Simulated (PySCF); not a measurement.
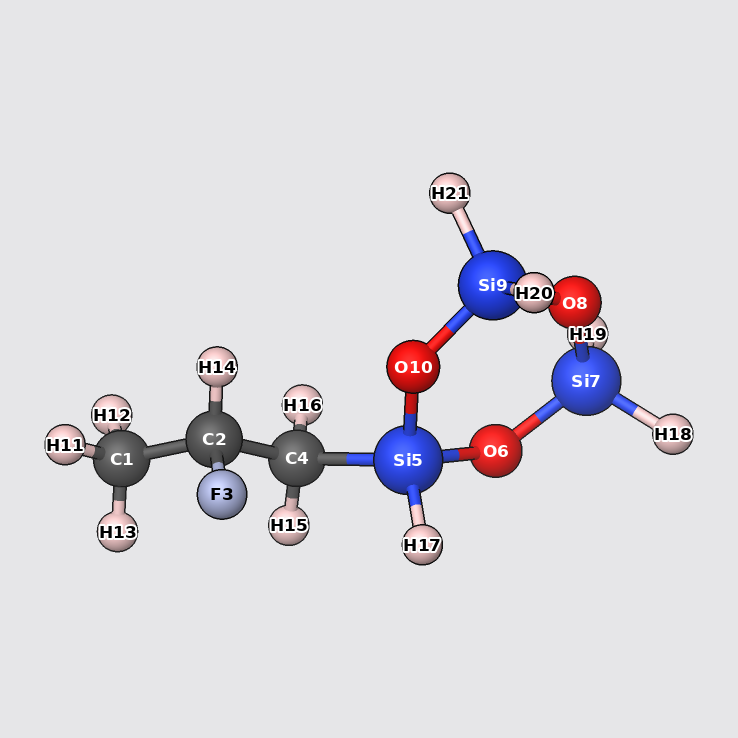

Computed geometry: PBE0-D3(BJ)/def2-SVP optimisation. No frequency run is at hand to confirm it as a minimum. Electric field gradients from the ground-state density, PBE0/pcSseg-1 in acetonitrile (IEF-PCM) (PySCF 2.14.0), non-relativistic apart from any core potentials.

Give the largest field-gradient component, the quadrupole coupling constant and the asymmetry for 17O at O6 (Q = −25.6 mb), 17O at O8 (Q = −25.6 mb), 17O at O10 (Q = −25.6 mb), 2H at H11 (Q = 2.86 mb), 2H at H12 (Q = 2.86 mb), 2H at H13 (Q = 2.86 mb), 2H at H14 (Q = 2.86 mb).

```tsv
atom	V_zz (a.u.)	e²qQ/h (MHz)	η
O6	1.012	−6.09	0.41
O8	1.023	−6.15	0.41
O10	1.006	−6.05	0.38
H11	0.292	0.196	0.03
H12	0.289	0.194	0.03
H13	0.289	0.194	0.03
H14	0.267	0.179	0.06
```

Time and hardware: the PBE0/pcSseg-1 NMR shielding run behind this (21 atoms in its input) needed 48 s on one thread of AMD EPYC 9R14, with a peak memory of 1.4 GiB. The host was shared with other jobs.
